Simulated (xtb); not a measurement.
**SiPNH$_{4}$O: energy and gradient calculation**

The run: energy and gradient calculation of SiPNH$_{4}$O, SMILES N1[SiH2]OP1. Method and program: GFN1-xTB (xtb 6.7.1).

The geometry was optimised with GFN1-xTB.

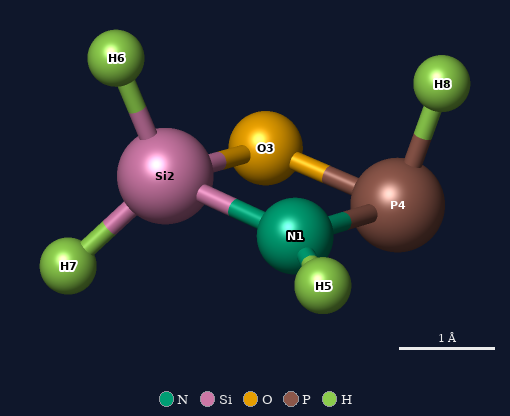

Figure 1. The structure as given in the input (ball-and-stick view, seen at a tilt; atoms are numbered from 1 in the order of the input).

## The input (input.xyz)
```
8

N     -0.74537800     0.19505700    -0.69211200
Si     0.67020100     0.70998200     0.19415500
O      0.98914000    -0.92543100     0.50627800
P     -0.35898900    -1.52738800    -0.33718600
H     -1.46487400     0.47485900    -1.33269400
H      0.37517000     1.41226900     1.41971200
H      1.73257700     1.30657200    -0.57648100
H     -1.19784600    -1.64591900     0.81833900
```

Launch command:
```bash
xtb input.xyz --gfn 1 --grad --chrg 0 --acc 0.01 -P 1 > run.log 2> xtb.err
```

## The program's output
```
* xtb version 6.7.1
   ID    Z sym.   atoms
    1    7 N      1
    2   14 Si     2
    3    8 O      3
    4   15 P      4
    5    1 H      5-8

           -------------------------------------------------
          |                Calculation Setup                |
           -------------------------------------------------

          program call               : xtb input.xyz --gfn 1 --grad --chrg 0 --acc 0.01 -P 1
          coordinate file            : input.xyz
          omp threads                :                     1

           -------------------------------------------------
          |                 G F N 1 - x T B                 |
           -------------------------------------------------

      * Hamiltonian:
        H0-scaling (s, p, d)           1.850000    2.250000    2.000000
        zeta-weighting                 0.000000
      * Dispersion:
        s8                             2.400000
        a1                             0.630000
        a2                             5.000000
        s9                             0.000000
      * Repulsion:
        kExp                           1.500000
        rExp                           1.000000
      * Coulomb:
        alpha                          2.000000
        third order                    atomic
        anisotropic                    false
      * Halogen bond correction:
        rad-scale                      1.300000
        damping                        0.440000

          ...................................................
          :                      SETUP                      :
          :.................................................:
          :  # basis functions                  36          :
          :  # atomic orbitals                  34          :
          :  # shells                           18          :
          :  # electrons                        24          :
          :  # halogen bonds                     0          :
          :  max. iterations                   250          :
          :  Hamiltonian                  GFN1-xTB          :
          :  restarted?                      false          :
          :  GBSA solvation                  false          :
          :  PC potential                    false          :
          :  electronic temp.          300.0000000     K    :
          :  accuracy                    0.0100000          :
          :  -> integral cutoff          0.4500000E+02      :
          :  -> integral neglect         0.1000000E-09      :
          :  -> SCF convergence          0.1000000E-07 Eh   :
          :  -> wf. convergence          0.2000000E-06 e    :
          :  Broyden damping             0.4000000          :
          :  net charge                          0          :
          :  unpaired electrons                  0          :
          ...................................................

 iter      E             dE          RMSdq      gap      omega  full diag
   1    -14.7106535 -0.147107E+02  0.682E+00    3.97       0.0  T
   2    -14.7331032 -0.224497E-01  0.384E+00    4.06       1.0  T
   3    -14.7252895  0.781376E-02  0.110E+00    4.30       1.0  T
   4    -14.7266987 -0.140921E-02  0.569E-01    3.80       1.0  T
   5    -14.7343017 -0.760303E-02  0.202E-01    4.15       1.0  T
   6    -14.7349392 -0.637455E-03  0.475E-02    4.08       1.0  T
   7    -14.7349789 -0.397531E-04  0.141E-02    4.08       2.5  T
   8    -14.7349798 -0.864036E-06  0.529E-03    4.08       6.7  T
   9    -14.7349799 -0.109833E-06  0.296E-03    4.08      11.9  T
  10    -14.7349800 -0.115123E-06  0.279E-04    4.08     126.5  T
  11    -14.7349800 -0.531134E-09  0.141E-04    4.08     250.8  T
  12    -14.7349800 -0.290884E-09  0.842E-06    4.08    4199.3  T
  13    -14.7349800 -0.488498E-12  0.111E-06    4.08   31873.9  T
  14    -14.7349800 -0.124345E-13  0.623E-07    4.08   56723.6  T

   *** convergence criteria satisfied after 14 iterations ***

         #    Occupation            Energy/Eh            Energy/eV
      -------------------------------------------------------------
         1        2.0000           -0.7911538             -21.5284
       ...           ...                  ...                  ...
         6        2.0000           -0.5402900             -14.7020
         7        2.0000           -0.5273198             -14.3491
         8        2.0000           -0.4858029             -13.2194
         9        2.0000           -0.4648531             -12.6493
        10        2.0000           -0.4585980             -12.4791
        11        2.0000           -0.4372673             -11.8986
        12        2.0000           -0.3919431             -10.6653 (HOMO)
        13                         -0.2418734              -6.5817 (LUMO)
        14                         -0.1934971              -5.2653
        15                         -0.1872328              -5.0949
        16                         -0.1516251              -4.1259
        17                         -0.0872255              -2.3735
       ...                                ...                  ...
        34                          1.6218507              44.1328
      -------------------------------------------------------------
                  HL-Gap            0.1500697 Eh            4.0836 eV
             Fermi-level           -0.3169082 Eh           -8.6235 eV

 SCC (total)                   0 d,  0 h,  0 min,  0.007 sec
 SCC setup                      ...        0 min,  0.000 sec (  1.020%)
 Dispersion                     ...        0 min,  0.000 sec (  0.507%)
 classical contributions        ...        0 min,  0.000 sec (  0.225%)
 integral evaluation            ...        0 min,  0.002 sec ( 22.785%)
 iterations                     ...        0 min,  0.002 sec ( 37.092%)
 molecular gradient             ...        0 min,  0.002 sec ( 37.256%)
 printout                       ...        0 min,  0.000 sec (  0.979%)

         :::::::::::::::::::::::::::::::::::::::::::::::::::::
         ::                     SUMMARY                     ::
         :::::::::::::::::::::::::::::::::::::::::::::::::::::
         :: total energy             -14.655831728190 Eh    ::
         :: gradient norm              0.000068185418 Eh/a0 ::
         :: HOMO-LUMO gap              4.083605134227 eV    ::
         ::.................................................::
         :: SCC energy               -14.734979996302 Eh    ::
         :: -> electrostatic           0.051519777810 Eh    ::
         :: repulsion energy           0.081892194909 Eh    ::
         :: dispersion energy         -0.002743926797 Eh    ::
         :: halogen bond corr.         0.000000000000 Eh    ::
         :: add. restraining           0.000000000000 Eh    ::
         :: total charge              -0.000000000000 e     ::
         :::::::::::::::::::::::::::::::::::::::::::::::::::::

           -------------------------------------------------
          |                Property Printout                |
           -------------------------------------------------

    * Orbital Energies and Occupations

         #    Occupation            Energy/Eh            Energy/eV
      -------------------------------------------------------------
         1        2.0000           -0.7911538             -21.5284
         2        2.0000           -0.7300846             -19.8666
         3        2.0000           -0.6979693             -18.9927
         4        2.0000           -0.6007240             -16.3465
         5        2.0000           -0.5528956             -15.0451
         6        2.0000           -0.5402900             -14.7020
         7        2.0000           -0.5273198             -14.3491
         8        2.0000           -0.4858029             -13.2194
         9        2.0000           -0.4648531             -12.6493
        10        2.0000           -0.4585980             -12.4791
        11        2.0000           -0.4372673             -11.8986
        12        2.0000           -0.3919431             -10.6653 (HOMO)
        13                         -0.2418734              -6.5817 (LUMO)
        14                         -0.1934971              -5.2653
        15                         -0.1872328              -5.0949
        16                         -0.1516251              -4.1259
        17                         -0.0872255              -2.3735
        18                         -0.0612861              -1.6677
        19                         -0.0523781              -1.4253
        20                         -0.0484210              -1.3176
        21                         -0.0451036              -1.2273
        22                         -0.0137876              -0.3752
        23                          0.0519884               1.4147
       ...                                ...                  ...
        34                          1.6218507              44.1328
      -------------------------------------------------------------
                  HL-Gap            0.1500697 Eh            4.0836 eV
             Fermi-level           -0.3169082 Eh           -8.6235 eV

  Mulliken/CM5 charges         n(s)   n(p)   n(d)
     1N    -0.42984 -0.69824   1.442  3.988  0.000
     2Si    0.47799  0.33118   1.136  1.547  0.838
     3O    -0.41373 -0.42963   1.663  4.750  0.000
     4P     0.24605  0.20104   1.802  2.492  0.459
     5H     0.20449  0.40179   0.796  0.000  0.000
     6H    -0.04859  0.04604   1.049  0.000  0.000
     7H    -0.04801  0.04658   1.048  0.000  0.000
     8H     0.01164  0.10123   0.988  0.000  0.000

Wiberg/Mayer (AO) data.
largest (>0.10) Wiberg bond orders for each atom

 ---------------------------------------------------------------------------
     #   Z sym  total        # sym  WBO       # sym  WBO       # sym  WBO
 ---------------------------------------------------------------------------
     1   7 N    3.306 --     2 Si   1.213     4 P    1.090     5 H    0.922
     2  14 Si   4.418 --     1 N    1.213     3 O    1.114     6 H    0.938
                             7 H    0.938     4 P    0.196
     3   8 O    2.378 --     4 P    1.186     2 Si   1.114
     4  15 P    3.466 --     3 O    1.186     1 N    1.090     8 H    0.980
                             2 Si   0.196
     5   1 H    0.958 --     1 N    0.922
     6   1 H    0.994 --     2 Si   0.938
     7   1 H    0.995 --     2 Si   0.938
     8   1 H    1.014 --     4 P    0.980
 ---------------------------------------------------------------------------

Topologies differ in total number of bonds
Writing topology from bond orders to xtbtopo.mol

 dipole moment from electron density (au)
     X       Y       Z
  -0.7972   0.4321  -0.3496  total (Debye):    2.470

           -------------------------------------------------
          | TOTAL ENERGY              -14.655831728190 Eh   |
          | GRADIENT NORM               0.000068185418 Eh/α |
          | HOMO-LUMO GAP               4.083605134227 eV   |
           -------------------------------------------------

------------------------------------------------------------------------
------------------------------------------------------------------------
 total:
 *  cpu-time:     0 d,  0 h,  0 min,  0.012 sec
 * ratio c/w:     0.999 speedup
 SCF:
 *  cpu-time:     0 d,  0 h,  0 min,  0.007 sec
 * ratio c/w:     0.998 speedup
```

## Standard error
```
normal termination of xtb
```

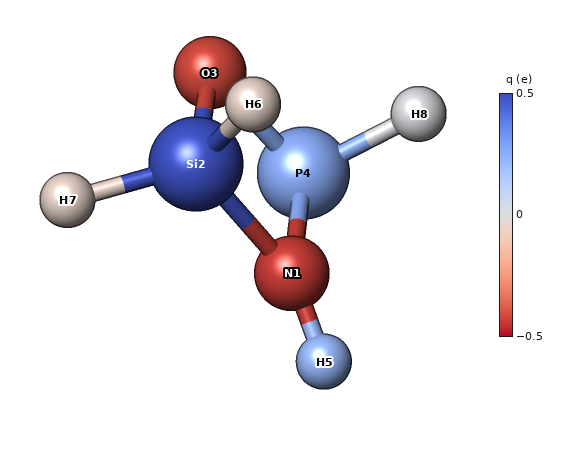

Figure 2. Mulliken charges, as the colour of each atom (ball-and-stick view, seen at a tilt; atoms are numbered from 1 in the order of the input). By element: N −0.43, Si +0.48, O −0.41, P +0.25 and H −0.05 to +0.20 e.

## Summary

- outcome: converged
- electrons treated: 24
- total energy: −14.655832 hartree
- dispersion energy: −0.002744 hartree
- basis functions: 36
- largest force: 0.002 eV/Å
- HOMO: −10.67 eV
- LUMO: −6.58 eV
- dipole moment: 2.47 D
- hardware: 1 thread of AMD EPYC (Zen 5), 16 GiB of memory available, shared host
- peak memory: 0.073 GiB

Settings chosen away from the usual ones: method = gfn1-xtb; task = gradient; x = {"accuracy": 0.01}; geo = {"prev": "A"}.
